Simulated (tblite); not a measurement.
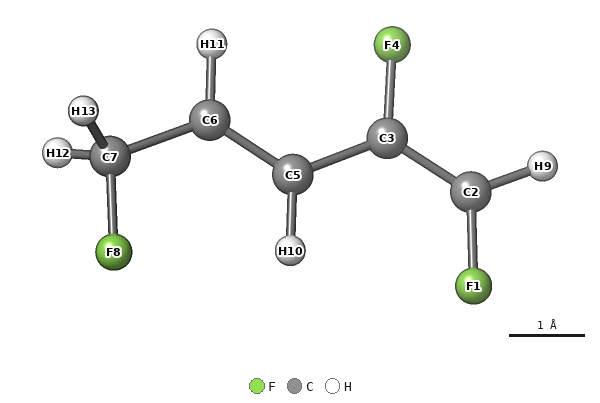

Figure 1. The starting structure (ball-and-stick view, seen at a tilt; atoms are numbered from 1 in the order of the input). Bond lengths as drawn: C–C 1.34 to 1.50 Å, C–F 1.34 to 1.37 Å and C–H 1.07 to 1.10 Å.

Run report: C5H5F3, geometry relaxation (part 1 of 2)

C5H5F3, computed with GFN2-xTB geometry optimisation, gas phase (tblite 0.8.0).

It belongs to a series of runs on one base structure; here: H on C replaced by CH2F.

The input:
```
{"job": {"kind": "relax", "xc": "GFN2-xTB", "basis": "xTB"}, "charge": 0, "multiplicity": 1}
F     -2.384600     1.616600     1.192300
C     -2.534300     0.393300     0.654700
C     -1.498600    -0.302800     0.159200
F     -1.753900    -1.521100    -0.359600
C     -0.149400     0.179300     0.116100
C      0.867900    -0.522800    -0.409300
C      2.287100    -0.038200    -0.467800
F      2.424200     1.207300     0.075700
H     -3.548300     0.047100     0.711600
H      0.031500     1.171500     0.524700
H      0.693000    -1.514300    -0.820700
H      2.626300     0.000100    -1.499700
H      2.934700    -0.715500     0.105100
```

The first line tells a small driver script what to run in tblite; the rest is the geometry in Å.

Run as:
```bash
OMP_NUM_THREADS=1 python <driver script> task.json out
```

What the program printed:
```
step      E/eV     max force
  0    -745.49449    0.969
  1    -745.51035    0.451
  2    -745.51590    0.202
  3    -745.51823    0.131
  4    -745.51980    0.071
  5    -745.52011    0.042
  6    -745.52041    0.042
  7    -745.52051    0.043
  8    -745.52059    0.041
  9    -745.52069    0.036
 10    -745.52086    0.036
 11    -745.52102    0.031
 12    -745.52112    0.029
 13    -745.52120    0.025
 14    -745.52128    0.021
 15    -745.52135    0.020
 16    -745.52140    0.017
 17    -745.52144    0.019
 18    -745.52149    0.022
 19    -745.52154    0.020
 20    -745.52159    0.021
 21    -745.52163    0.023
 22    -745.52169    0.024
 23    -745.52175    0.022
 24    -745.52180    0.015
 25    -745.52183    0.011
 26    -745.52184    0.015
 27    -745.52186    0.016
 28    -745.52188    0.012
 29    -745.52189    0.006
```

Trajectory as extended XYZ (Å, eV, eV/Å), 30 frames, from step=0 to step=29:
```
13
Properties=species:S:1:pos:R:3:forces:R:3 step=0 energy=-745.49449
F    -2.3846    1.6166    1.1923    0.1230  -0.2810  -0.1680
C    -2.5343    0.3933    0.6547    0.1980  -0.0660   0.0590
C    -1.4986   -0.3028    0.1592   -0.4850   0.5400   0.2420
F    -1.7539   -1.5211   -0.3596    0.0050   0.0500   0.0580
C    -0.1494    0.1793    0.1161    0.9270  -0.0880  -0.2680
C     0.8679   -0.5228   -0.4093   -0.2850   0.1500   0.1550
C     2.2871   -0.0382   -0.4678   -0.4990  -0.3320   0.3170
F     2.4242    1.2073    0.0757    0.0450   0.0620  -0.0420
H    -3.5483    0.0471    0.7116   -0.1820  -0.1220  -0.0700
H     0.0315    1.1715    0.5247   -0.1560  -0.2520  -0.0630
H     0.6930   -1.5143   -0.8207    0.1260   0.2120   0.0610
H     2.6263    0.0001   -1.4997    0.1450   0.0970  -0.2650
H     2.9347   -0.7155    0.1051    0.0380   0.0300  -0.0170
13
Properties=species:S:1:pos:R:3:forces:R:3 step=1 energy=-745.51035
F    -2.3829    1.6126    1.1899    0.1150  -0.1240  -0.0910
C    -2.5315    0.3924    0.6556   -0.3830   0.0910   0.2200
C    -1.5056   -0.2951    0.1627    0.3820   0.0560  -0.1290
F    -1.7538   -1.5204   -0.3588    0.0030   0.2080   0.1270
C    -0.1361    0.1780    0.1122   -0.2880   0.2000   0.1060
C     0.8639   -0.5206   -0.4071    0.3030  -0.2860  -0.1440
C     2.2800   -0.0429   -0.4633   -0.1670  -0.1090  -0.0090
F     2.4249    1.2082    0.0751    0.0100  -0.0370  -0.0520
H    -3.5509    0.0454    0.7106   -0.0330  -0.0740  -0.0730
H     0.0292    1.1679    0.5238   -0.0600  -0.1380  -0.0320
H     0.6948   -1.5112   -0.8199    0.0880   0.1590   0.0450
H     2.6284    0.0015   -1.5035    0.0140   0.0520   0.0230
H     2.9353   -0.7151    0.1049    0.0160   0.0020   0.0080
13
Properties=species:S:1:pos:R:3:forces:R:3 step=2 energy=-745.51590
F    -2.3810    1.6101    1.1882    0.0860   0.0260  -0.0140
C    -2.5355    0.3933    0.6585   -0.0280  -0.1390   0.0290
C    -1.5025   -0.2925    0.1619    0.0510   0.1520  -0.0100
F    -1.7537   -1.5177   -0.3570    0.0160   0.1730   0.1040
C    -0.1365    0.1802    0.1126   -0.0740  -0.0750  -0.0570
C     0.8666   -0.5236   -0.4083   -0.0160   0.0170   0.0520
C     2.2762   -0.0454   -0.4623    0.0510  -0.0170  -0.0890
F     2.4251    1.2079    0.0743   -0.0190  -0.0760  -0.0530
H    -3.5519    0.0441    0.7095   -0.0930  -0.0860  -0.0580
H     0.0279    1.1653    0.5232   -0.0200  -0.0030   0.0180
H     0.6963   -1.5085   -0.8191    0.0570  -0.0010  -0.0190
H     2.6290    0.0024   -1.5041   -0.0180   0.0300   0.0910
H     2.9356   -0.7150    0.1049    0.0070  -0.0020   0.0050
13
Properties=species:S:1:pos:R:3:forces:R:3 step=3 energy=-745.51823
F    -2.3790    1.6096    1.1873    0.0460   0.0100  -0.0090
C    -2.5371    0.3912    0.6599    0.0240  -0.0640   0.0310
C    -1.5010   -0.2890    0.1617   -0.0650   0.0780  -0.0010
F    -1.7534   -1.5140   -0.3548    0.0160   0.1100   0.0700
C    -0.1373    0.1796    0.1117    0.0180  -0.0110  -0.0400
C     0.8671   -0.5242   -0.4078   -0.0460   0.0360   0.0500
C     2.2756   -0.0466   -0.4633    0.0720   0.0020  -0.0280
F     2.4249    1.2066    0.0732   -0.0190  -0.0570  -0.0420
H    -3.5539    0.0422    0.7081   -0.0740  -0.0770  -0.0500
H     0.0271    1.1643    0.5232   -0.0090   0.0030   0.0150
H     0.6978   -1.5076   -0.8192    0.0430  -0.0430  -0.0330
H     2.6290    0.0033   -1.5030   -0.0090   0.0180   0.0410
H     2.9358   -0.7149    0.1050    0.0020  -0.0060  -0.0030
13
Properties=species:S:1:pos:R:3:forces:R:3 step=4 energy=-745.51980
F    -2.3762    1.6087    1.1861   -0.0040   0.0190   0.0100
C    -2.5387    0.3890    0.6625   -0.0070   0.0060   0.0340
C    -1.5010   -0.2845    0.1612   -0.0670   0.0230   0.0050
F    -1.7529   -1.5084   -0.3512    0.0010  -0.0090   0.0090
C    -0.1373    0.1799    0.1104    0.0240   0.0210  -0.0160
C     0.8671   -0.5246   -0.4066   -0.0240   0.0150   0.0140
C     2.2759   -0.0480   -0.4641    0.0410   0.0010   0.0210
F     2.4244    1.2044    0.0713   -0.0090  -0.0030  -0.0110
H    -3.5571    0.0388    0.7058   -0.0080  -0.0440  -0.0350
H     0.0261    1.1631    0.5235    0.0150   0.0430   0.0220
H     0.7001   -1.5074   -0.8198    0.0250  -0.0530  -0.0310
H     2.6290    0.0045   -1.5016    0.0030   0.0000  -0.0200
H     2.9361   -0.7150    0.1050    0.0100  -0.0200  -0.0020
13
Properties=species:S:1:pos:R:3:forces:R:3 step=5 energy=-745.52011
F    -2.3757    1.6089    1.1860   -0.0200   0.0170   0.0140
C    -2.5394    0.3887    0.6636   -0.0090   0.0190   0.0280
C    -1.5017   -0.2832    0.1611   -0.0370   0.0080   0.0010
F    -1.7527   -1.5073   -0.3503   -0.0030  -0.0220   0.0010
C    -0.1373    0.1804    0.1099    0.0050   0.0320  -0.0030
C     0.8669   -0.5246   -0.4063   -0.0050  -0.0090  -0.0050
C     2.2766   -0.0483   -0.4640    0.0140  -0.0030   0.0130
F     2.4242    1.2040    0.0708   -0.0020   0.0120  -0.0010
H    -3.5578    0.0374    0.7047    0.0010  -0.0320  -0.0270
H     0.0261    1.1635    0.5239    0.0170   0.0350   0.0160
H     0.7010   -1.5082   -0.8204    0.0220  -0.0290  -0.0190
H     2.6291    0.0047   -1.5016    0.0040  -0.0050  -0.0210
H     2.9363   -0.7154    0.1050    0.0140  -0.0230   0.0010
13
Properties=species:S:1:pos:R:3:forces:R:3 step=6 energy=-745.52041
F    -2.3756    1.6094    1.1863   -0.0370   0.0100   0.0170
C    -2.5403    0.3887    0.6654   -0.0180   0.0220   0.0140
C    -1.5031   -0.2817    0.1610    0.0200  -0.0090  -0.0070
F    -1.7527   -1.5067   -0.3494   -0.0070  -0.0140   0.0010
C    -0.1373    0.1815    0.1094   -0.0040   0.0150  -0.0010
C     0.8667   -0.5250   -0.4061   -0.0010  -0.0100  -0.0090
C     2.2774   -0.0487   -0.4637   -0.0150  -0.0090   0.0000
F     2.4239    1.2038    0.0702    0.0050   0.0130   0.0060
H    -3.5586    0.0353    0.7030    0.0110  -0.0130  -0.0130
H     0.0265    1.1647    0.5246    0.0170   0.0160   0.0030
H     0.7025   -1.5094   -0.8214    0.0150   0.0040  -0.0020
H     2.6292    0.0048   -1.5020    0.0020  -0.0100  -0.0090
H     2.9369   -0.7163    0.1050    0.0130  -0.0160   0.0000
13
Properties=species:S:1:pos:R:3:forces:R:3 step=7 energy=-745.52051
F    -2.3763    1.6099    1.1867   -0.0400   0.0060   0.0160
C    -2.5408    0.3891    0.6662    0.0080   0.0020  -0.0060
C    -1.5034   -0.2813    0.1609    0.0130   0.0050   0.0040
F    -1.7528   -1.5068   -0.3491   -0.0070  -0.0020   0.0050
C    -0.1373    0.1821    0.1091   -0.0130   0.0150   0.0050
C     0.8665   -0.5251   -0.4061    0.0130  -0.0120  -0.0130
C     2.2776   -0.0489   -0.4636   -0.0170  -0.0080  -0.0030
F     2.4239    1.2039    0.0701    0.0060   0.0020   0.0030
H    -3.5586    0.0343    0.7022    0.0070  -0.0070  -0.0070
H     0.0270    1.1655    0.5250    0.0130  -0.0010  -0.0060
H     0.7032   -1.5099   -0.8218    0.0100   0.0160   0.0040
H     2.6293    0.0047   -1.5023    0.0000  -0.0110   0.0010
H     2.9374   -0.7169    0.1050    0.0060  -0.0070  -0.0040
13
Properties=species:S:1:pos:R:3:forces:R:3 step=8 energy=-745.52059
F    -2.3777    1.6104    1.1874   -0.0390  -0.0060   0.0100
C    -2.5409    0.3893    0.6666   -0.0010   0.0020  -0.0070
C    -1.5036   -0.2809    0.1610    0.0230   0.0020   0.0020
F    -1.7530   -1.5070   -0.3488   -0.0040   0.0160   0.0110
C    -0.1374    0.1828    0.1090    0.0070  -0.0090  -0.0050
C     0.8664   -0.5253   -0.4063   -0.0040   0.0130   0.0030
C     2.2775   -0.0492   -0.4636   -0.0050  -0.0030  -0.0040
F     2.4240    1.2041    0.0701    0.0060  -0.0110  -0.0010
H    -3.5585    0.0334    0.7014    0.0100  -0.0020  -0.0030
H     0.0277    1.1662    0.5252    0.0100  -0.0090  -0.0100
H     0.7040   -1.5101   -0.8221    0.0040   0.0150   0.0050
H     2.6293    0.0043   -1.5025   -0.0030  -0.0100   0.0090
H     2.9378   -0.7175    0.1049   -0.0030   0.0030  -0.0090
13
Properties=species:S:1:pos:R:3:forces:R:3 step=9 energy=-745.52069
F    -2.3799    1.6108    1.1883   -0.0340  -0.0110   0.0060
C    -2.5411    0.3897    0.6670    0.0140  -0.0120  -0.0180
C    -1.5033   -0.2805    0.1610    0.0020   0.0160   0.0110
F    -1.7533   -1.5070   -0.3483    0.0000   0.0250   0.0130
C    -0.1373    0.1833    0.1087    0.0090  -0.0110  -0.0020
C     0.8663   -0.5253   -0.4065    0.0040   0.0160   0.0050
C     2.2774   -0.0496   -0.4636    0.0080   0.0020  -0.0020
F     2.4242    1.2040    0.0701    0.0060  -0.0210  -0.0050
H    -3.5581    0.0325    0.7005    0.0060  -0.0020  -0.0010
H     0.0286    1.1667    0.5252    0.0060  -0.0150  -0.0140
H     0.7048   -1.5100   -0.8223   -0.0040   0.0120   0.0050
H     2.6293    0.0037   -1.5026   -0.0040  -0.0080   0.0120
H     2.9382   -0.7181    0.1047   -0.0110   0.0090  -0.0110
13
Properties=species:S:1:pos:R:3:forces:R:3 step=10 energy=-745.52086
F    -2.3846    1.6113    1.1901   -0.0220  -0.0170  -0.0010
C    -2.5412    0.3902    0.6673    0.0090  -0.0140  -0.0190
C    -1.5028   -0.2793    0.1614   -0.0130   0.0210   0.0150
F    -1.7538   -1.5062   -0.3470    0.0060   0.0330   0.0130
C    -0.1371    0.1843    0.1083    0.0210  -0.0190  -0.0010
C     0.8662   -0.5250   -0.4067    0.0030   0.0210   0.0110
C     2.2772   -0.0502   -0.4636    0.0260   0.0100  -0.0010
F     2.4247    1.2035    0.0699    0.0070  -0.0240  -0.0060
H    -3.5574    0.0306    0.6988    0.0010  -0.0040   0.0020
H     0.0303    1.1673    0.5249    0.0000  -0.0140  -0.0140
H     0.7063   -1.5095   -0.8226   -0.0160   0.0000   0.0010
H     2.6293    0.0025   -1.5026   -0.0040  -0.0050   0.0080
H     2.9387   -0.7190    0.1039   -0.0180   0.0120  -0.0090
13
Properties=species:S:1:pos:R:3:forces:R:3 step=11 energy=-745.52102
F    -2.3899    1.6114    1.1919   -0.0100  -0.0140  -0.0040
C    -2.5415    0.3906    0.6676    0.0010  -0.0100  -0.0150
C    -1.5022   -0.2776    0.1620   -0.0190   0.0200   0.0150
F    -1.7543   -1.5048   -0.3454    0.0100   0.0250   0.0060
C    -0.1366    0.1850    0.1078    0.0210  -0.0150   0.0060
C     0.8664   -0.5245   -0.4068    0.0080   0.0100   0.0080
C     2.2773   -0.0508   -0.4637    0.0290   0.0120  -0.0010
F     2.4254    1.2025    0.0696    0.0110  -0.0120  -0.0020
H    -3.5567    0.0285    0.6971   -0.0070  -0.0080   0.0040
H     0.0321    1.1676    0.5243   -0.0020  -0.0050  -0.0100
H     0.7076   -1.5089   -0.8229   -0.0250  -0.0090  -0.0010
H     2.6291    0.0012   -1.5024   -0.0010   0.0000  -0.0040
H     2.9389   -0.7197    0.1031   -0.0170   0.0060  -0.0020
13
Properties=species:S:1:pos:R:3:forces:R:3 step=12 energy=-745.52112
F    -2.3938    1.6112    1.1931   -0.0030  -0.0060  -0.0030
C    -2.5419    0.3908    0.6675   -0.0110  -0.0010  -0.0080
C    -1.5019   -0.2762    0.1626   -0.0090   0.0100   0.0100
F    -1.7544   -1.5033   -0.3441    0.0110   0.0120  -0.0020
C    -0.1360    0.1853    0.1077    0.0140  -0.0060   0.0110
C     0.8668   -0.5242   -0.4068    0.0080  -0.0030   0.0030
C     2.2777   -0.0511   -0.4639    0.0190   0.0080  -0.0040
F     2.4261    1.2017    0.0694    0.0150   0.0020   0.0020
H    -3.5564    0.0269    0.6959   -0.0110  -0.0120   0.0030
H     0.0333    1.1677    0.5237   -0.0010   0.0050  -0.0060
H     0.7081   -1.5085   -0.8230   -0.0270  -0.0100  -0.0010
H     2.6290    0.0003   -1.5024    0.0030   0.0030  -0.0140
H     2.9389   -0.7202    0.1025   -0.0080  -0.0020   0.0060
13
Properties=species:S:1:pos:R:3:forces:R:3 step=13 energy=-745.52120
F    -2.3964    1.6109    1.1939   -0.0010   0.0030  -0.0010
C    -2.5424    0.3909    0.6674   -0.0160   0.0050  -0.0010
C    -1.5017   -0.2750    0.1632    0.0040   0.0010   0.0030
F    -1.7543   -1.5020   -0.3433    0.0100  -0.0010  -0.0080
C    -0.1354    0.1854    0.1078    0.0040   0.0030   0.0140
C     0.8672   -0.5241   -0.4068    0.0050  -0.0120  -0.0020
C     2.2783   -0.0512   -0.4641    0.0050   0.0010  -0.0060
F     2.4269    1.2012    0.0693    0.0170   0.0110   0.0040
H    -3.5564    0.0255    0.6952   -0.0130  -0.0130   0.0020
H     0.0341    1.1679    0.5232    0.0010   0.0110  -0.0010
H     0.7079   -1.5084   -0.8231   -0.0240  -0.0070   0.0020
H     2.6290   -0.0003   -1.5027    0.0070   0.0050  -0.0170
H     2.9386   -0.7205    0.1022    0.0000  -0.0080   0.0100
13
Properties=species:S:1:pos:R:3:forces:R:3 step=14 energy=-745.52128
F    -2.3990    1.6107    1.1946    0.0000   0.0080   0.0000
C    -2.5431    0.3910    0.6671   -0.0160   0.0070   0.0040
C    -1.5015   -0.2738    0.1638    0.0130  -0.0080  -0.0020
F    -1.7539   -1.5008   -0.3427    0.0090  -0.0100  -0.0120
C    -0.1346    0.1855    0.1083   -0.0050   0.0110   0.0130
C     0.8677   -0.5241   -0.4067   -0.0010  -0.0130  -0.0040
C     2.2791   -0.0512   -0.4644   -0.0090  -0.0070  -0.0070
F     2.4281    1.2010    0.0693    0.0170   0.0120   0.0020
H    -3.5566    0.0240    0.6946   -0.0100  -0.0110   0.0010
H     0.0348    1.1683    0.5227    0.0040   0.0150   0.0030
H     0.7071   -1.5084   -0.8231   -0.0170   0.0000   0.0050
H     2.6292   -0.0007   -1.5032    0.0090   0.0060  -0.0140
H     2.9384   -0.7210    0.1021    0.0070  -0.0100   0.0100
13
Properties=species:S:1:pos:R:3:forces:R:3 step=15 energy=-745.52135
F    -2.4014    1.6107    1.1952   -0.0010   0.0070  -0.0010
C    -2.5440    0.3912    0.6669   -0.0090   0.0030   0.0060
C    -1.5012   -0.2729    0.1645    0.0130  -0.0100  -0.0030
F    -1.7534   -1.4998   -0.3424    0.0080  -0.0120  -0.0120
C    -0.1339    0.1857    0.1089   -0.0100   0.0140   0.0090
C     0.8681   -0.5243   -0.4067   -0.0070  -0.0060  -0.0020
C     2.2797   -0.0512   -0.4648   -0.0150  -0.0120  -0.0050
F     2.4295    1.2009    0.0693    0.0130   0.0040  -0.0040
H    -3.5571    0.0224    0.6941   -0.0040  -0.0070  -0.0010
H     0.0356    1.1689    0.5222    0.0050   0.0130   0.0060
H     0.7060   -1.5086   -0.8231   -0.0100   0.0060   0.0080
H     2.6295   -0.0010   -1.5040    0.0080   0.0060  -0.0040
H     2.9383   -0.7215    0.1022    0.0090  -0.0070   0.0050
```

Run time: the GFN2-xTB geometry optimisation behind this (13 atoms in its input) took 0.23 s on one thread of Arm Neoverse N1, with a peak memory of 0.18 GiB. The host was shared, so the time is rough.
